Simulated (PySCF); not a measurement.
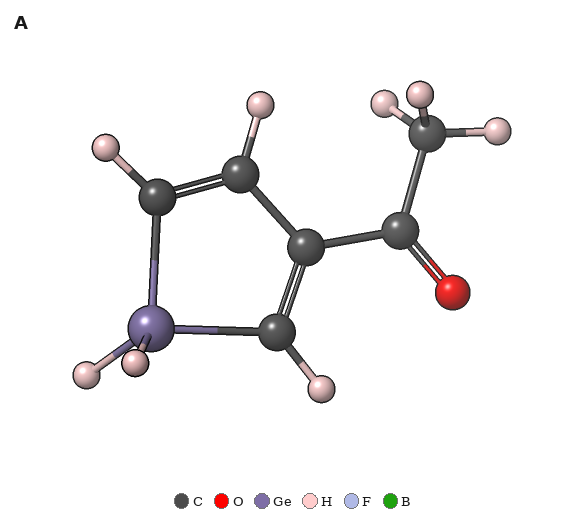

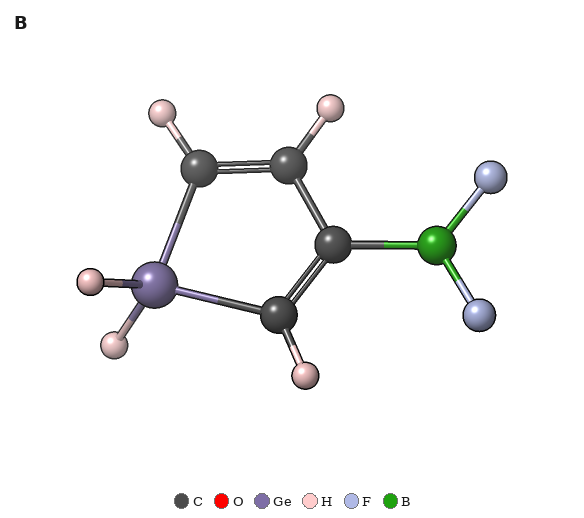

Two related species, optimised with GFN2-xTB; properties computed with PySCF 2.14.0. Both: charge 0, singlet.

> Identify both.

A is C6H8GeO, B is C4H5BF2Ge.

Compare them. With B3LYP/def2-SVPD: dipole moment (D), HOMO–LUMO gap (eV), HOMO energy (Kohn–Sham orbital) (eV), lowest vertical singlet excitation (eV), mean static polarisability (bohr³). With GFN2-xTB: mean Ge–C length (Å), mean Ge–H length (Å).

```
                               quantity      A      B
                      dipole moment (D)   2.97   2.20
                     HOMO–LUMO gap (eV)   4.39   4.57
   HOMO energy (Kohn–Sham orbital) (eV)  −6.84  −7.00
lowest vertical singlet excitation (eV)   3.38   4.06
     mean static polarisability (bohr³)  101.2   86.4
                   mean Ge–C length (Å)  1.948  1.949
                   mean Ge–H length (Å)  1.498  1.499
```

Each is one conformer, and no frequency run is at hand to confirm it as a minimum.

The geometry is semi-empirical. Around B, Ge such bond lengths and angles can be off by a tenth of an ångström or more and by several degrees, and values that hang on the shape move with them.

Of two timed runs behind this (TDDFT B3LYP/def2-SVPD; inputs of 13 to 16 atoms), the shorter needed 54 s of wall time and the longer 70 s, on one thread of Arm Neoverse V1. The hosts were shared with other jobs.
